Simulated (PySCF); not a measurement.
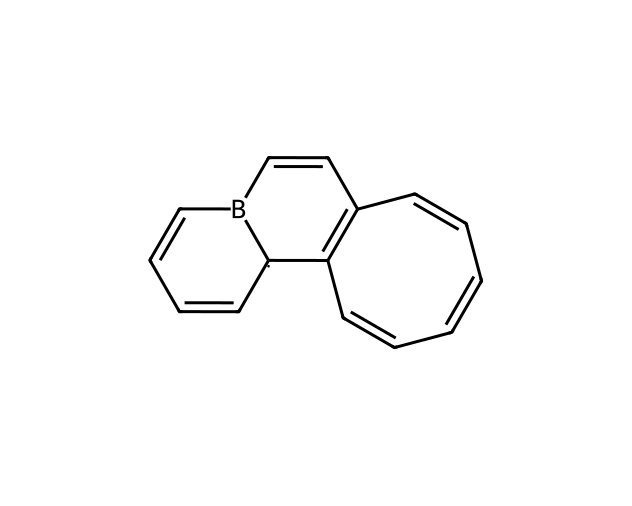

2D structure. The species is neutral and a spin doublet.

Transcribe the drawing into SMILES.

Answer. C1=CB2C=CC3=C(\C=C/C=C\C=C/3)[C]2C=C1

Give the formula, hydrogens included.

Answer. C15H12B.

An optimisation with GFN2-xTB gave a structure of which point group?

Answer. C1.

The parts below concern this one geometry. Atoms keep their numbers from picture to picture. The geometry was computed by an optimisation with GFN2-xTB. No frequency run is at hand to confirm it as a minimum.

Shape

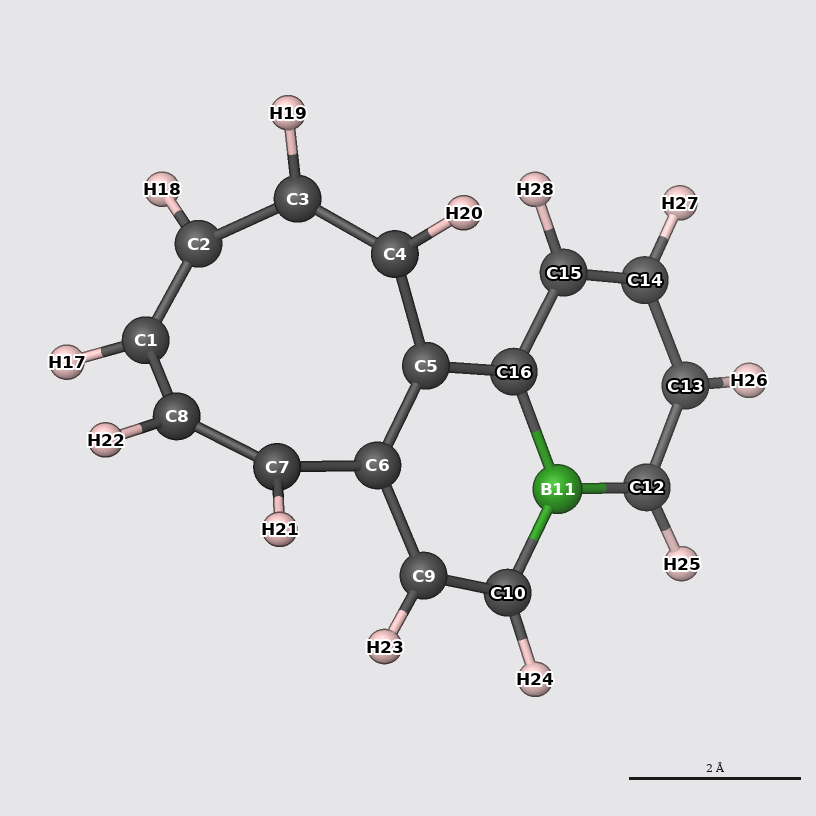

No frequency run is at hand to confirm it as a minimum.

Give these bond angles: C1–C2–H18, C1–C8–H22, C4–C5–C6, C4–C5–C16, C5–C6–C9, C9–C10–H24, B11–C10–H24, B11–C12–C13, C12–C13–H26, C13–C14–H27, C14–C15–H28, C15–C14–H27.

| angle | degrees |
| --- | --- |
| C1–C2–H18 | 119.5 |
| C1–C8–H22 | 113.6 |
| C4–C5–C6 | 120.2 |
| C4–C5–C16 | 119.3 |
| C5–C6–C9 | 122.0 |
| C9–C10–H24 | 117.7 |
| B11–C10–H24 | 123.5 |
| B11–C12–C13 | 118.8 |
| C12–C13–H26 | 121.2 |
| C13–C14–H27 | 117.4 |
| C14–C15–H28 | 119.1 |
| C15–C14–H27 | 119.2 |

Dipole moment

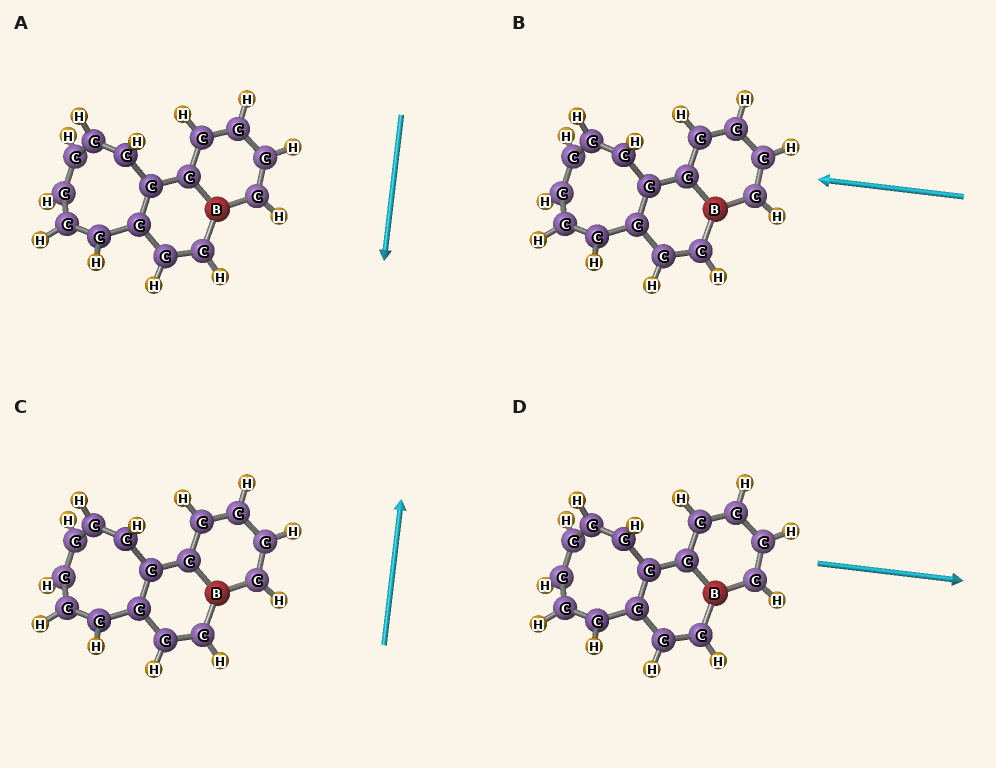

The same molecule four times, each with an arrow. No frequency run is at hand to confirm it as a minimum. Level of theory: B3LYP/6-31G*, gas phase (PySCF 2.14.0).

Which arrow points along the dipole moment, from the negative to the positive end?

Answer. B. The dipole moment is 2.15 D.

Spin distribution

The questions are on Mulliken spin populations. No frequency run is at hand to confirm it as a minimum. Level of theory: B3LYP/6-31G*, gas phase (PySCF 2.14.0).

List the Mulliken spin populations.

```
atom  value (e)
  C1      −0.03
  C2       0.05
  C3      −0.02
  C4       0.02
  C5      −0.15
  C6       0.36
  C7      −0.09
  C8       0.17
  C9      −0.07
 C10       0.15
 B11       0.24
 C12       0.04
 C13       0.01
 C14       0.22
 C15      −0.12
 C16       0.23
 H17       0.00
 H18       0.00
 H19       0.00
 H20       0.00
 H21       0.01
 H22      −0.01
 H23       0.00
 H24      −0.01
 H25       0.00
 H26       0.00
 H27      −0.01
 H28       0.00
```

Charges

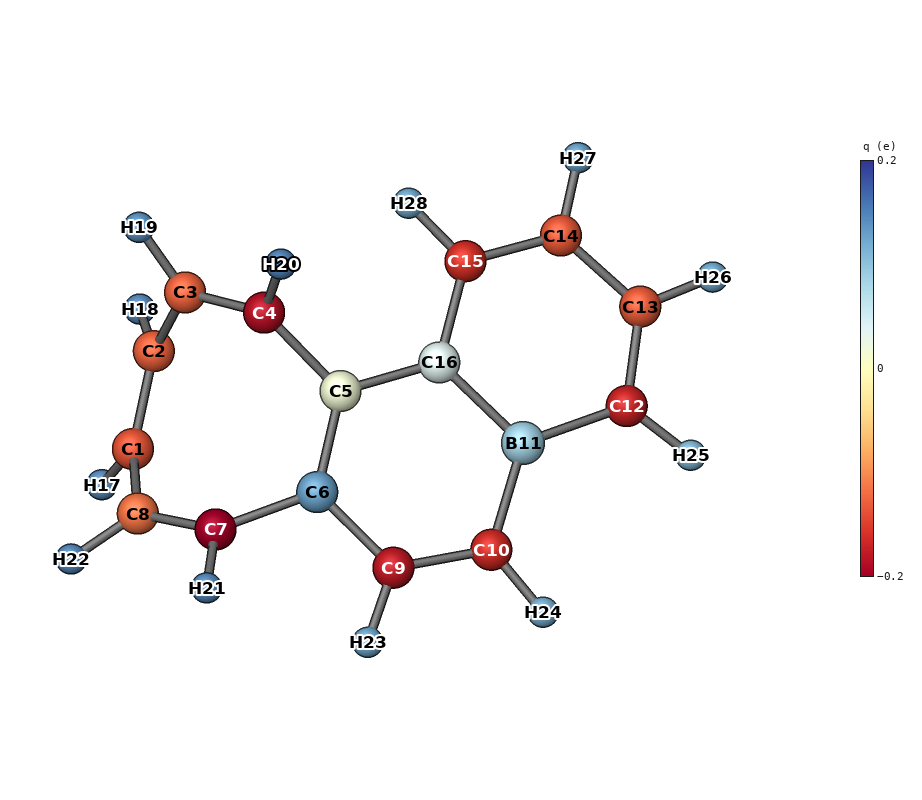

Atoms are coloured by their Mulliken charges. No frequency run is at hand to confirm it as a minimum. Method: B3LYP/6-31G*, gas phase (PySCF 2.14.0).

Which atom carries the highest charge (most positive or least negative)?

Answer. H20 (0.15 e).

And the lowest?

Answer. C7 (−0.20 e).

List the Mulliken charges.

```json
{"atom": "C1", "value (e)": "−0.13"}
{"atom": "C2", "value (e)": "−0.12"}
{"atom": "C3", "value (e)": "−0.12"}
{"atom": "C4", "value (e)": "−0.18"}
{"atom": "C5", "value (e)": "0.02"}
{"atom": "C6", "value (e)": "0.12"}
{"atom": "C7", "value (e)": "−0.20"}
{"atom": "C8", "value (e)": "−0.11"}
{"atom": "C9", "value (e)": "−0.18"}
{"atom": "C10", "value (e)": "−0.16"}
{"atom": "B11", "value (e)": "0.09"}
{"atom": "C12", "value (e)": "−0.17"}
{"atom": "C13", "value (e)": "−0.13"}
{"atom": "C14", "value (e)": "−0.13"}
{"atom": "C15", "value (e)": "−0.16"}
{"atom": "C16", "value (e)": "0.04"}
{"atom": "H17", "value (e)": "0.14"}
{"atom": "H18", "value (e)": "0.14"}
{"atom": "H19", "value (e)": "0.14"}
{"atom": "H20", "value (e)": "0.15"}
{"atom": "H21", "value (e)": "0.14"}
{"atom": "H22", "value (e)": "0.14"}
{"atom": "H23", "value (e)": "0.12"}
{"atom": "H24", "value (e)": "0.11"}
{"atom": "H25", "value (e)": "0.11"}
{"atom": "H26", "value (e)": "0.12"}
{"atom": "H27", "value (e)": "0.12"}
{"atom": "H28", "value (e)": "0.12"}
```

Mulliken values depend strongly on the basis set. The geometry is semi-empirical. Around B such bond lengths and angles can be off by a tenth of an ångström or more and by several degrees, and values that hang on the shape move with them.

Time and hardware: the PySCF run behind this (28 atoms in its input) took 80 s on one thread of Arm Neoverse V2, with a peak memory of 0.54 GiB. The host was shared, so the time is rough.
